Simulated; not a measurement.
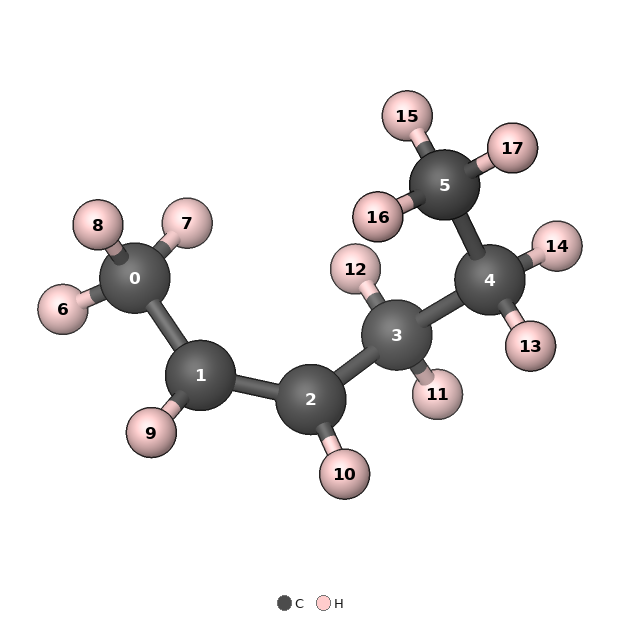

The structure as it stands in the input. Atoms are numbered from 0, in the order of the input.

Input file:

```yaml
crystal:
  periodic: [false, false, false]
  atoms:
    - {symbol: C, position_ang: [-1.977387, -1.198944, 0.486762]}
    - {symbol: C, position_ang: [-0.703079, -1.142247, 1.258987]}
    - {symbol: C, position_ang: [0.513423, -0.867778, 0.795739]}
    - {symbol: C, position_ang: [0.909365, -0.537855, -0.605879]}
    - {symbol: C, position_ang: [1.410700, 0.900471, -0.752501]}
    - {symbol: C, position_ang: [0.323921, 1.934675, -0.516884]}
    - {symbol: H, position_ang: [-2.442150, -2.186383, 0.574773]}
    - {symbol: H, position_ang: [-1.840296, -0.985037, -0.573051]}
    - {symbol: H, position_ang: [-2.700604, -0.478520, 0.882951]}
    - {symbol: H, position_ang: [-0.796055, -1.350747, 2.322890]}
    - {symbol: H, position_ang: [1.330800, -0.859176, 1.515610]}
    - {symbol: H, position_ang: [1.708735, -1.221616, -0.915092]}
    - {symbol: H, position_ang: [0.078273, -0.701594, -1.297508]}
    - {symbol: H, position_ang: [2.235989, 1.065115, -0.050215]}
    - {symbol: H, position_ang: [1.831946, 1.027965, -1.754979]}
    - {symbol: H, position_ang: [-0.489387, 1.818675, -1.239534]}
    - {symbol: H, position_ang: [-0.106558, 1.831973, 0.482161]}
    - {symbol: H, position_ang: [0.712365, 2.951032, -0.614238]}
basis:
  gaussian: {orbitals: def2-SVP}
hamiltonian: {xc: {name: PBE}, dispersion: d3bjatm}
md: {timestep: 0.5 fs, n_steps: 30, ensemble: nvt_langevin, temperature: 1000, initial_velocities: maxwell_boltzmann, friction: 0.01, seed: 141}
```

It was started with:

```sh
dft run in.yaml --threads 2 --pin off --events-out ev --progress --plain --max-ram 22528MiB --backend cpu
```

Output (its end):

```
mean field -6402.69980148 eV, -235.2948777987 hartree, gradient 3.0e-5 eV, S^2 0.000000; 1 other end points of the search recorded, 0 dependent functions left out
the calculation of the forces begins
reference -6402.69983861 eV, -235.2948791629 hartree; 24, 24 occupied and 120, 120 virtual orbitals, 1644 factors
md step    30: t =    15.00 fs  T =   413.7 K  F+E_penalty+E_count = -6403.08117006 eV  E_kin = 0.962603 eV  (31 SCF iters)
Total energy: -6403.08120718 eV, -235.3088941995 hartree
Atom 0 at    -2.022817    -1.299954     0.512377 Å, force     0.123828     3.187995     1.933217 eV/Å
Atom 1 at    -0.750649    -1.215946     1.344261 Å, force     0.829616     0.536293     1.575617 eV/Å
Atom 2 at     0.474796    -0.762476     0.936340 Å, force     0.632962    -0.511947    -0.912553 eV/Å
Atom 3 at     0.938717    -0.517379    -0.541473 Å, force    -2.660868     0.042033     0.136690 eV/Å
Atom 4 at     1.436289     0.914848    -0.879929 Å, force     1.077353    -0.529901     1.318003 eV/Å
Atom 5 at     0.311857     1.881508    -0.584730 Å, force    -2.046503     1.482222    -0.815093 eV/Å
Atom 6 at    -2.569551    -2.217660     0.625971 Å, force    -0.293530    -1.199721    -0.479058 eV/Å
Atom 7 at    -1.787528    -0.879606    -0.486258 Å, force    -0.445868    -0.679835    -0.189728 eV/Å
Atom 8 at    -2.775109    -0.513595     0.997088 Å, force     1.125528    -1.115407    -0.802080 eV/Å
Atom 9 at    -0.762020    -1.359172     2.509576 Å, force    -0.507132    -0.124347    -1.844765 eV/Å
Atom 10 at     1.340487    -0.762037     1.677831 Å, force    -0.914123     0.204668    -0.491977 eV/Å
Atom 11 at     1.721991    -1.234731    -0.712320 Å, force     0.817822    -0.854192    -0.428271 eV/Å
Atom 12 at     0.007770    -0.797860    -1.236106 Å, force     1.783280     0.468663     0.960164 eV/Å
Atom 13 at     2.270602     1.173158    -0.059863 Å, force    -1.086239    -0.473828    -1.678780 eV/Å
Atom 14 at     1.911401     0.926113    -1.930701 Å, force    -0.601218     0.257368     1.181370 eV/Å
Atom 15 at    -0.562094     2.093260    -1.390102 Å, force     1.671301    -1.020099     1.372788 eV/Å
Atom 16 at    -0.158136     1.654251     0.413833 Å, force    -0.038590    -0.334585    -0.644428 eV/Å
Atom 17 at     0.661654     2.896898    -0.387848 Å, force     0.532382     0.664621    -0.191115 eV/Å
Dipole moment:    -0.032316     0.003787    -0.002502 e Å
```

The calculation finished and met its thresholds.

The calculation behind this (18 atoms in its input) took 81 s of wall time on 2 threads of AMD EPYC 7R13. The host was shared, and the program was a development build.
